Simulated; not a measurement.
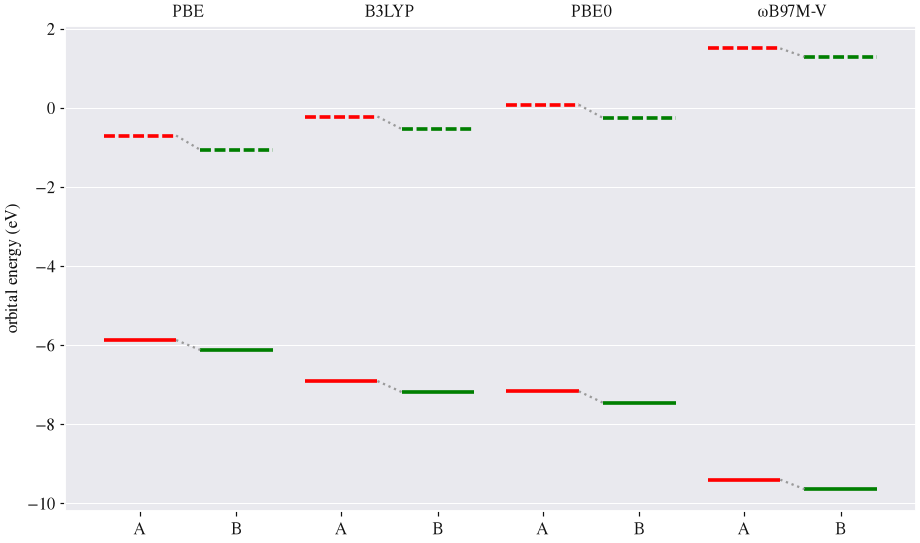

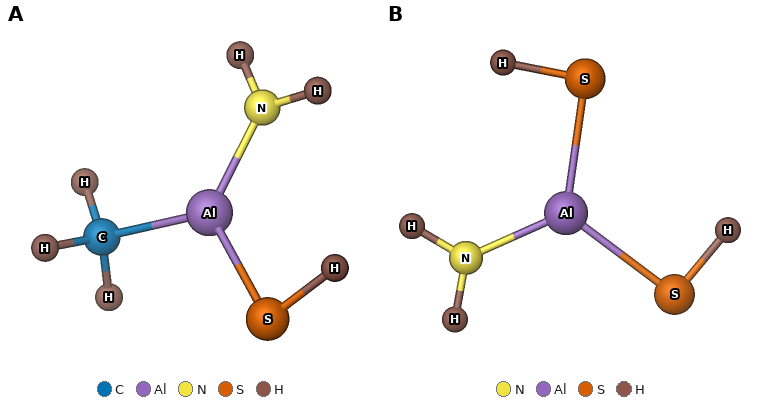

One change: A, CH₆AlNS (SMILES [CH3][Al]([NH2])[SH]), becomes B, AlNH₄S₂ (SMILES [NH2][Al]([SH])[SH]). CH₃ on Al is replaced by SH. HOMO (solid) and LUMO (dashed) computed in def2-TZVPP at PBE0-D4/def2-TZVP geometries, both minima by their frequencies, gas phase. Empty levels above zero depend strongly on the basis.

> What does the change do to HOMO and LUMO?

PBE: the HOMO falls by 0.25 eV, the LUMO falls by 0.36 eV, and the separation goes from 5.17 to 5.06 eV. B3LYP: the HOMO falls by 0.28 eV, the LUMO falls by 0.32 eV, and the separation goes from 6.69 to 6.65 eV. PBE0: the HOMO falls by 0.29 eV, the LUMO falls by 0.33 eV, and the separation goes from 7.24 to 7.20 eV. ωB97M-V: the HOMO falls by 0.24 eV, the LUMO falls by 0.21 eV, and the separation goes from 10.90 to 10.93 eV.

> Do the functionals agree on the effect?

They agree on the direction for both levels; the HOMO shift lies between −0.29 and −0.24 eV and the LUMO shift between −0.36 and −0.21 eV, while the separations themselves differ by up to 5.9 eV between functionals.
